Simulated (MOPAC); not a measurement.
# CH3BrClFSi (SMILES C[Si](F)(Cl)Br) at MNDOD

What is the vertical ionisation energy of CH3BrClFSi at MNDOD? 

The results are computed with MOPAC 23.2.5.

## Step 1: The molecule

CH3BrClFSi: 8 atoms, total charge 0, spin state singlet. As SMILES, `C[Si](F)(Cl)Br`. The shape was relaxed beforehand at MNDOD.

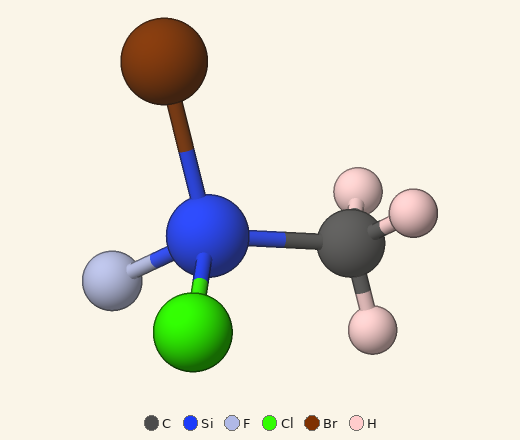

The structure, seen from a chosen angle (carbon dark grey, silicon blue, fluorine light blue, chlorine green, bromine brown, hydrogen pink).

## Step 2: Vibrational wavenumbers at MNDOD

Input file ch3brclfsi.mop:

```
mndod thermo(200,600,200) force aux(precision=9) threads=1
CH3BrClFSi, MNDOD

C     -0.834779 +1    -0.261809 +1     0.605636 +1
Si     0.663539 +1     0.130218 +1    -0.456870 +1
F      2.044475 +1    -0.663032 +1     0.093519 +1
Cl     0.378697 +1    -0.456663 +1    -2.404573 +1
Br     1.107987 +1     2.319956 +1    -0.395772 +1
H     -1.051264 +1    -1.357394 +1     0.597573 +1
H     -0.667055 +1     0.045142 +1     1.665588 +1
H     -1.742138 +1     0.270728 +1     0.233436 +1
```

Command:

```bash
$ mopac ch3brclfsi.mop
```

ch3brclfsi.out, cut to the lines that bear on the results:

```text
MOPAC v23.2.5
MNDOD CALCULATION RESULTS
[...]
           Empirical Formula: C H3 Si F Cl Br  =     8 atoms
      MOLECULAR POINT GROUP   :   C1
[...]
 DIPOLE           X         Y         Z       TOTAL
 POINT-CHG.    -1.679    -0.394     0.648     1.843
 HYBRID        -0.376     0.292     0.143     0.497
 SUM           -2.055    -0.102     0.791     2.204
          GRADIENT NORM =   0.01776
[...]
          ZERO POINT ENERGY      28.293 KCAL/MOL
[...]
 FREQUENCY           134.66         C 1 -- Si2         +26.2% (241.6%)     20.2%
[...]
 FREQUENCY           151.66         C 1 -- H 8         +34.4% (414.2%)      0.2%
[...]
 FREQUENCY          1419.18         C 1 -- H 7         +47.1% ( 59.2%)      0.6%
[...]
 FREQUENCY          3228.60         C 1 -- H 6         +65.8% ( 83.3%)     99.2%
[...]
 FREQUENCY          3233.11         C 1 -- H 8         +57.0% ( 77.5%)     98.6%
[...]
 FREQUENCY          3295.85         C 1 -- H 8         +36.7% ( 58.7%)     96.8%
[...]
   TEMP. (K)   PARTITION FUNCTION   H.O.F.    ENTHALPY  HEAT CAPACITY ENTROPY
                                   KCAL/MOL   CAL/MOLE    CAL/K/MOL  CAL/K/MOL
 298.00  VIB.     0.3001D+02                  2587.5389    15.8170    15.4429
         ROT.     0.4919D+06                   888.3052     2.9809    29.0259
         INT.     0.1476D+08                  3475.8441    18.7978    44.4688
         TRA.     0.2286D+28                  1480.5087     4.9681    41.4258
         TOT.                     -167.201    4956.3528    23.7660    85.8946
 200.00  VIB.     0.6883D+01                  1213.1495    12.1150     9.8993
         ROT.     0.2705D+06                   596.1780     2.9809    27.8372
[...]
           FORCE CONSTANT IN CARTESIAN COORDINATES (Millidynes/A)
    ATOM   CHEMICAL       X               Y               Z
   NUMBER   SYMBOL  FORCE CONSTANT  FORCE CONSTANT  FORCE CONSTANT
      1       C        6.501684        8.261303        8.214069
      2      Si        5.646987        7.071474        4.441063
      3       F        1.252714        5.901537        0.340292
      4      Cl        0.717034        0.958028        2.551122
      5      Br        0.515168        0.727838        2.032490
      6       H        1.351679        1.793507        4.070655
      7       H        1.375012        1.823491        4.041636
      8       H        1.379963        5.194093        0.677314
[...]
 * JOB ENDED NORMALLY *
[...]
```

Run time: 0.18 s. Hardware: 1 thread of Intel Xeon 6975P-C (Granite Rapids), shared host.

## Step 3: The doublet cation: the energy at MNDOD

Input file calc.mop:

```
MNDOD CHARGE=1 DISP 1SCF DOUBLET UHF AUX(PRECISION=9) THREADS=1
CH3BrClFSi energy

C -0.834779 1 -0.261809 1 0.605636 1
Si 0.663539 1 0.130218 1 -0.456870 1
F 2.044475 1 -0.663032 1 0.093519 1
Cl 0.378697 1 -0.456663 1 -2.404573 1
Br 1.107987 1 2.319956 1 -0.395772 1
H -1.051264 1 -1.357394 1 0.597573 1
H -0.667055 1 0.045142 1 1.665588 1
H -1.742138 1 0.270728 1 0.233436 1
```

Command:

```bash
$ mopac calc.mop
```

calc.out, cut to the lines that bear on the results:

```text
MOPAC v23.2.5
MNDOD CALCULATION RESULTS
[...]
           Empirical Formula: C H3 Si F Cl Br  =     8 atoms
      MOLECULAR POINT GROUP   :   C1
[...]
     SCF FIELD WAS ACHIEVED
[...]
                              SUM =         87.00250 KCAL/MOL = FINAL HEAT OF FORMATION
          TOTAL ENERGY            =      -1244.00574 EV
          ELECTRONIC ENERGY       =      -3334.65994 EV
          CORE-CORE REPULSION     =       2090.65420 EV
          COSMO AREA              =        139.49 SQUARE ANGSTROMS
          COSMO VOLUME            =        134.27 CUBIC ANGSTROMS
          IONIZATION POTENTIAL    =         16.684001 EV
          ALPHA SOMO LUMO (EV)    =        -16.797 -6.621
          BETA  SOMO LUMO (EV)    =        -16.684-10.707
          NO. OF ALPHA ELECTRONS  =         16
          NO. OF BETA  ELECTRONS  =         15
          MOLECULAR WEIGHT        =        177.4756         POINT GROUP:  C1
[...]
              NET ATOMIC CHARGES AND DIPOLE CONTRIBUTIONS
  ATOM NO.   TYPE          CHARGE      No. of ELECS.   s-Pop       p-Pop       d-Pop
    1          C          -0.192335        4.1923     1.25561     2.93672
    2         Si           0.458091        3.5419     1.05122     1.91362     0.57706
    3          F          -0.206194        7.2062     1.82693     5.37927
    4         Cl           0.057915        6.9421     1.95259     4.96374     0.02576
    5         Br           0.628294        6.3717     1.93946     4.41844     0.01381
    6          H           0.108908        0.8911     0.89109
    7          H           0.070948        0.9291     0.92905
    8          H           0.074373        0.9256     0.92563
 DIPOLE           X         Y         Z       TOTAL
 POINT-CHG.    -1.693     3.238     0.640     3.709
 HYBRID         0.006    -0.576     0.340     0.669
 SUM           -1.687     2.662     0.980     3.300
[...]
                    (S**2)  =    0.752876
[...]
 * JOB ENDED NORMALLY *
[...]
```

Wall time 0.1 s (1 thread of Intel Xeon 6975P-C (Granite Rapids), shared host).

## Step 4: Results

Level: MNDOD.

```
                                          quantity            value
                   run 2, MNDOD: heat of formation  -167.2 kcal/mol
          run 2, MNDOD: lowest harmonic wavenumber         135 cm⁻¹
         run 2, MNDOD: highest harmonic wavenumber        3296 cm⁻¹
                   run 2, MNDOD: zero-point energy     118.4 kJ/mol
                      doublet cation: total energy     -45.71637 Eh
              doublet cation: HOMO energy (α spin)        -16.80 eV
                 doublet cation: heat of formation    87.0 kcal/mol
                              doublet cation: ⟨S²⟩            0.753
vertical ionisation energy (to the doublet cation)        11.023 eV
```

**Reading.** Removing an electron at fixed nuclei costs 11.02 eV (254 kcal/mol). All 18 modes are real, so the shape is a minimum at this level.
